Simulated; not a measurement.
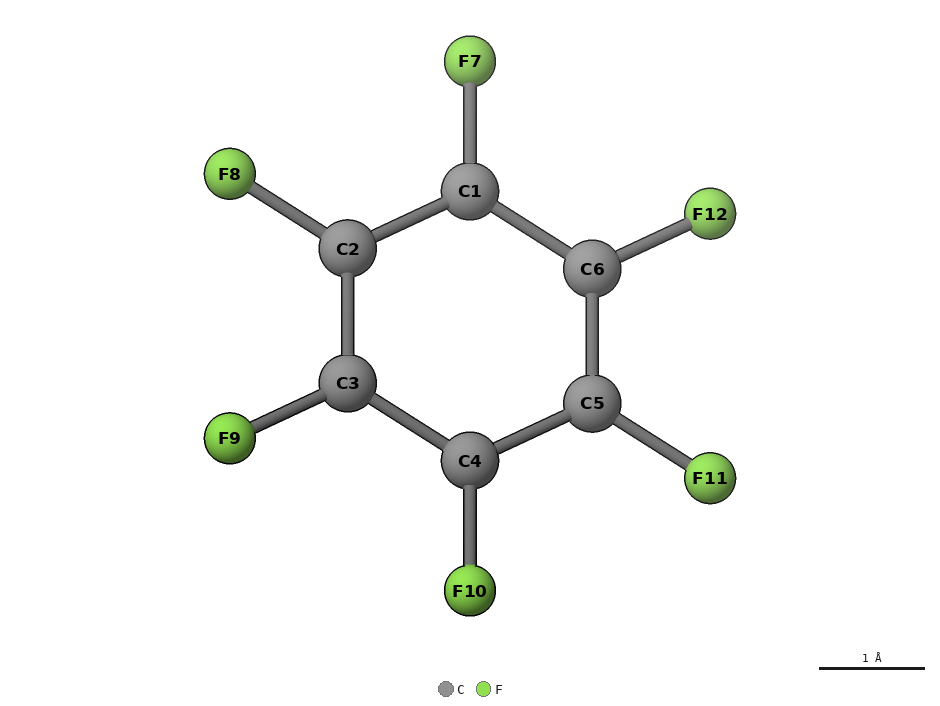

Charge −1, doublet. Geometry: a fixed input geometry, not necessarily a minimum. Basis: def2-SVP. Computed at fixed atoms with the program. R, U and RO name restricted, unrestricted and restricted open-shell orbitals; core potentials come with def2 and Stuttgart sets past Kr, some runs use density fitting (about 1 meV), and each entry rests on the lowest determinant that the runs found.

```xyz
12
charge -1, multiplicity 2
C     1.3900    0.0000    0.0000
C     0.6950    1.2038    0.0000
C    -0.6950    1.2038    0.0000
C    -1.3900    0.0000    0.0000
C    -0.6950   -1.2038    0.0000
C     0.6950   -1.2038    0.0000
F     2.7300    0.0000    0.0000
F     1.3650    2.3643    0.0000
F    -1.3650    2.3643    0.0000
F    -2.7300    0.0000    0.0000
F    -1.3650   -2.3643    0.0000
F     1.3650   -2.3643    0.0000
```

Give total energies (hartree) and ⟨S²⟩ of the determinant for RO-PBE0; RO-ωB97X; ROHF; U-PBE0; UHF.

| method | energy (Eh) | ⟨S²⟩ |
| --- | --- | --- |
| ROHF | -823.0323 | 0.75 |
| UHF | -823.0442 | 0.84 |
| RO-PBE0 | -826.1339 | 0.75 |
| U-PBE0 | -826.1360 | 0.76 |
| RO-ωB97X | -826.7609 | 0.75 |
